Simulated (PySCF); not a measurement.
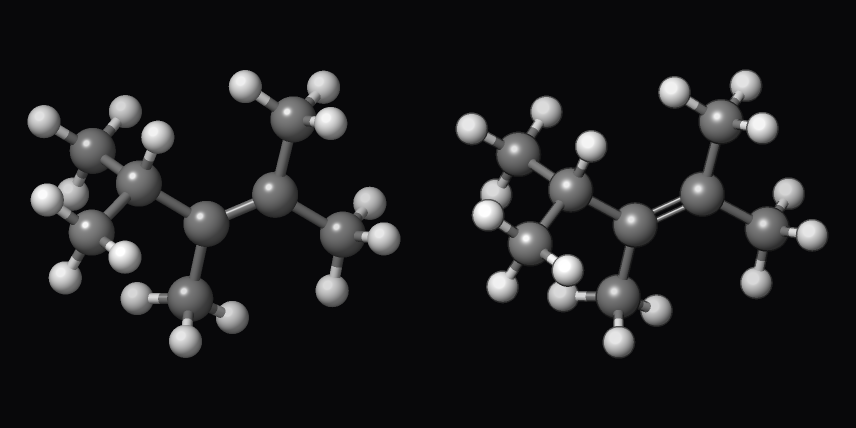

Two views of one molecule. Colours: carbon grey, hydrogen white.

The geometry was computed by an optimisation with PBE0-D3(BJ)/def2-SVP. No frequency run is at hand to confirm it as a minimum.

**What is the molecular formula?**

C8H16, 24 atoms: 8 carbon and 16 hydrogen.

**What is the point group of this geometry?**

C1.

**What is its SMILES?**

CC(C)=C(C)C(C)C

More results for the same structure follow; atom numbers are the same in all pictures, views and colours differ.

### Excitation

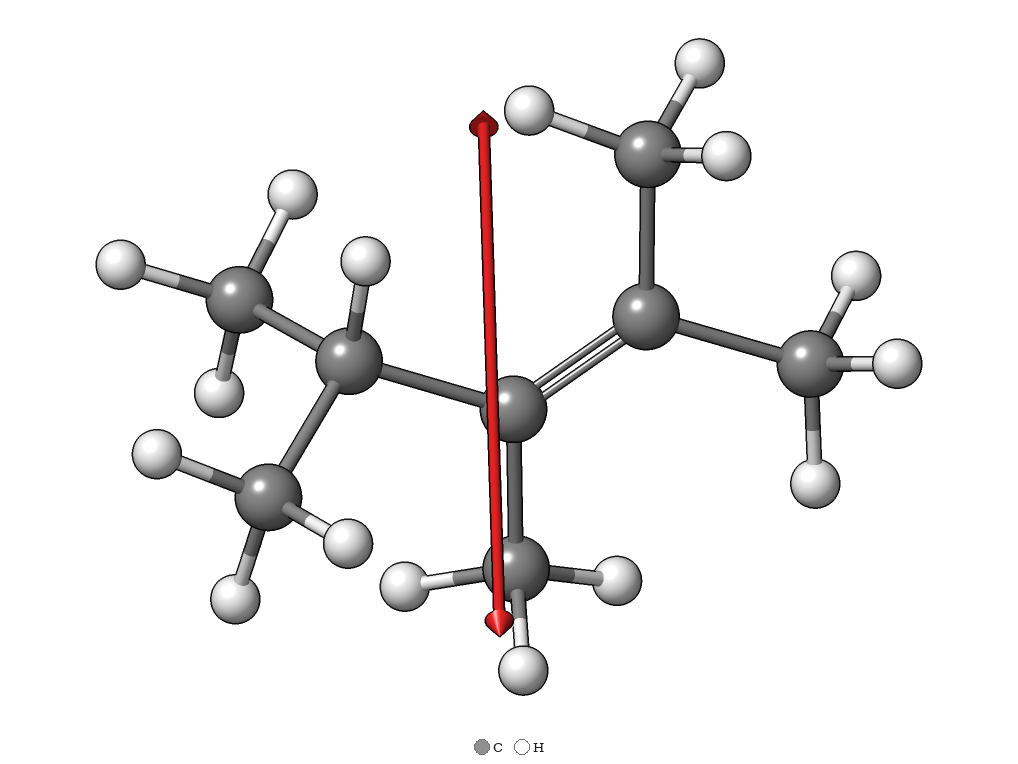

The double arrow shows the direction of the transition dipole to excited singlet state 9 (its length means nothing). No frequency run is at hand to confirm it as a minimum. Level of theory: TDDFT CAM-B3LYP/def2-SVPD, vertical, gas phase, core orbitals frozen in the response (PySCF 2.14.0).

**Give its energy, strength and character.**

8.15 eV (152 nm), oscillator strength 0.019, mainly HOMO → LUMO+7 (weight 0.80); transition dipole 0.78 D.

### Charges

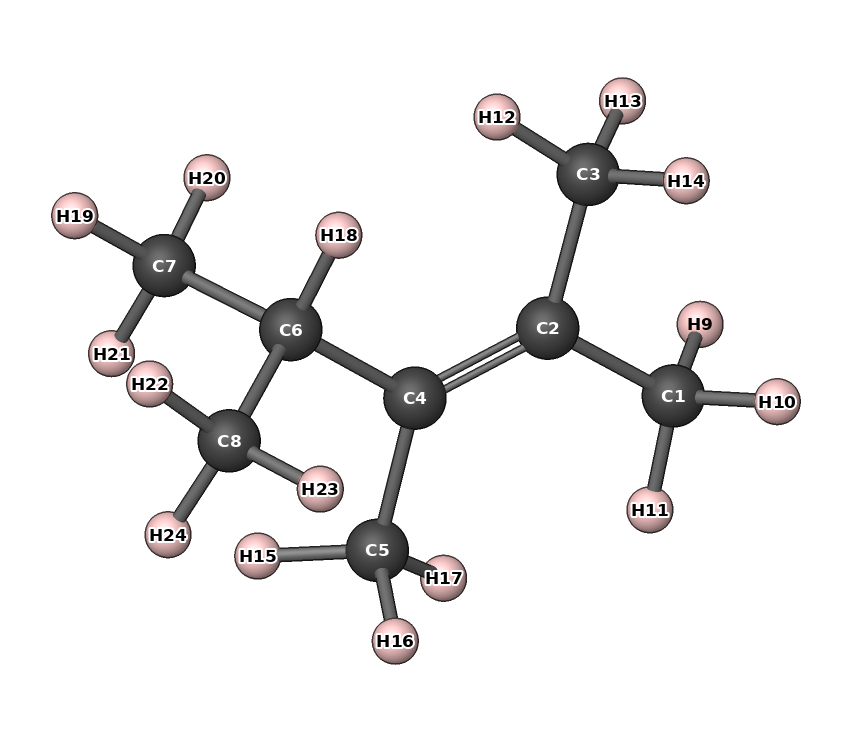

The questions are on ESP-fitted charges. No frequency run is at hand to confirm it as a minimum. Method: PBE0/pcSseg-1, gas phase (PySCF 2.14.0).

**Which atom carries the highest charge (most positive or least negative)?**

C6 (0.47 e).

**And the lowest?**

C3 (−0.71 e).

List the ESP-fitted charges.

```
atom  value (e)
  C1      −0.43
  C2       0.23
  C3      −0.71
  C4      −0.09
  C5      −0.52
  C6       0.47
  C7      −0.51
  C8      −0.58
  H9       0.12
 H10       0.13
 H11       0.12
 H12       0.18
 H13       0.20
 H14       0.19
 H15       0.14
 H16       0.15
 H17       0.16
 H18      −0.01
 H19       0.11
 H20       0.11
 H21       0.13
 H22       0.14
 H23       0.13
 H24       0.15
```

### NMR shielding

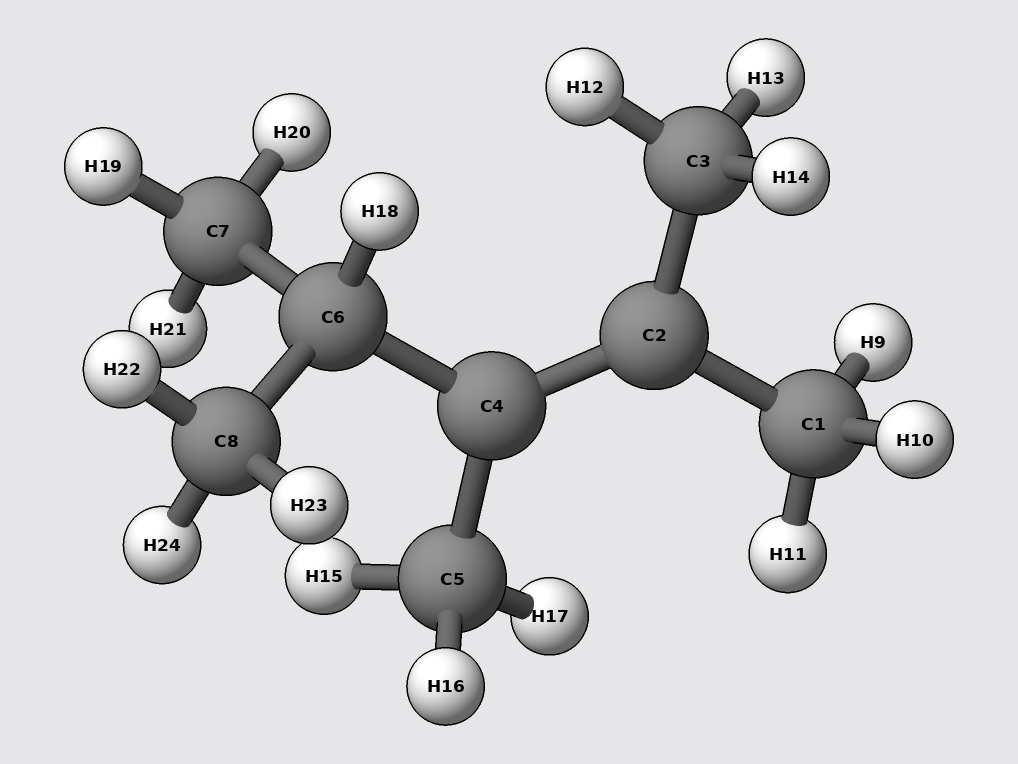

No frequency run is at hand to confirm it as a minimum. Properties computed with GIAO PBE/pcSseg-1 NMR shielding, non-relativistic, gas phase (PySCF 2.14.0). Principal shieldings σ11 ≤ σ22 ≤ σ33, span Ω = σ33 − σ11, skew κ = 3(σiso − σ22)/Ω.

Give the shielding tensors of the C atoms.

```csv
atom,σ11,σ22,σ33,σiso,Ω,κ
C1,141.8,151.0,180.7,157.8,39.0,0.53
C2,−47.5,53.2,145.7,50.5,193.2,−0.04
C3,142.2,154.5,180.5,159.1,38.3,0.36
C4,−58.5,41.2,138.9,40.5,197.4,−0.01
C5,155.1,168.5,175.5,166.4,20.4,−0.31
C6,132.5,148.9,154.3,145.2,21.8,−0.50
C7,136.5,153.7,182.9,157.7,46.4,0.26
C8,142.3,149.8,180.2,157.4,37.9,0.60
```

Shieldings and span in ppm.

Wall times with 24 atoms in the input: PBE0/pcSseg-1 NMR shielding, 32 s; PBE/pcSseg-1 NMR shielding, 45 s; TDDFT CAM-B3LYP/def2-SVPD, 2.9 min; PBE0-D3(BJ)/def2-SVP geometry optimisation, 4.4 min. They ran on one thread (processor not recorded). The times give a sense of scale, and aren't a controlled comparison.
